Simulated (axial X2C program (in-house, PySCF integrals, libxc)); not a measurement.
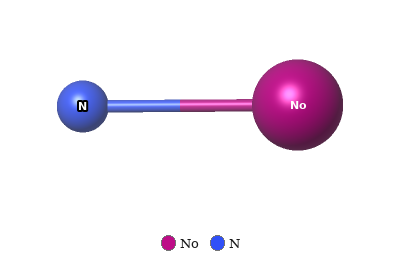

*The molecule at the reference distance of 2.267 Å.*

**Relativistic diatomic calculation, with input and output: NoN⁺**

NoN⁺, single determinant with Ω = 2 (not the lowest found). The distance is the PBE0 minimum at charge 1. Computed at this level: expectation values, HF and Kohn-Sham, two-component X2C with atomic mean-field Coulomb and Gaunt terms, No dyall-cv3z, N dyall-av3z (cores contracted) (axial X2C program (in-house, PySCF integrals, libxc)).

**Input**
```
{"zs": [102, 7], "q": 1, "bas": ["dyall-cv3z", "dyall-av3z"], "r0": 2.36, "levels": ["PBE0", "HF", "BHandHLYP", "PBE", "LDA"], "nst": 2}
```

The line is the task of a batch: nuclear charges, charge, bases, the levels to run, a first guess of the distance and further settings. This report covers the levels named above. The log is that of the reference distance, started from orbitals converged before.

The run was one of a batch that the task file lists, launched with:
```bash
python <driver script> task.json out
```

**The program's output**
```
two-component X2C + atomic mean field  PBE0
basis functions 275  fitting functions 1259  grid points 5079
iter        total energy     max residual
   1     -36745.321821295     3.99e-05
   2     -36745.321821296     1.26e-06
converged
one-electron -49964.24376677  Coulomb 13698.21695913  exact exchange -147.58726627  xc functional -454.06519462  nuclear repulsion 166.66631169  atomic mean-field constant -44.30886445
```

**Expectation values by level of theory**

```tsv
quantity	PBE0	HF	BHandHLYP	PBE	LDA
effective field for an electron dipole moment (GV/cm)	47.1	75.8	71.2	−20.1	−27.7
field gradient at the first nucleus (a.u.)	−5.42	−6.02	−5.72	−5.17	−4.91
field gradient at the second nucleus (a.u.)	0.869	0.696	0.863	0.773	0.758
A∥/gI, first nucleus (MHz)	2840	1450	2290	4390	4630
A∥/gI, second nucleus (MHz)	144	169	164	119	110
```

Each column comes from one determinant with 2 or more unpaired spinors, which can mix states, in a basis with contracted cores. The levels disagree widely: the effective field runs from −27.7 to 75.8 GV/cm and A∥/gI at the first nucleus runs from 1450 to 4630 MHz. They may not all have settled in the same state, and these values aren't reliable properties of the molecule.

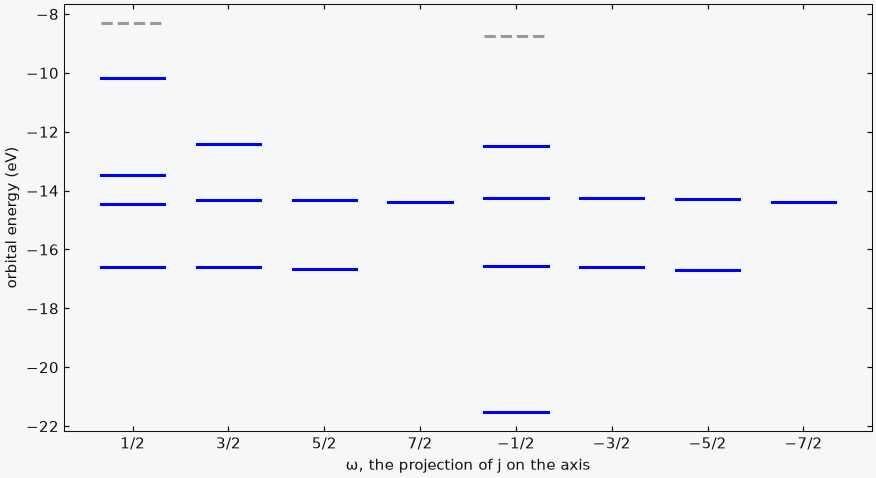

*Orbital energies (PBE0) near the frontier at 2.27 Å, filled (solid) and empty (dashed).*

The highest filled spinor (1/2; 71 % N p, 15 % No d) lies at −10.18 eV, the lowest empty one (−1/2; 59 % No s, 28 % N p) at −8.74 eV.

**Results in brief**

| quantity | value |
| --- | --- |
| outcome | converged; the levels of theory disagree widely |
| hardware | 1 thread of Arm Neoverse N1, 54 GiB of memory available, shared host |
| wall time | 17 s |
| peak memory | 0.54 GiB |
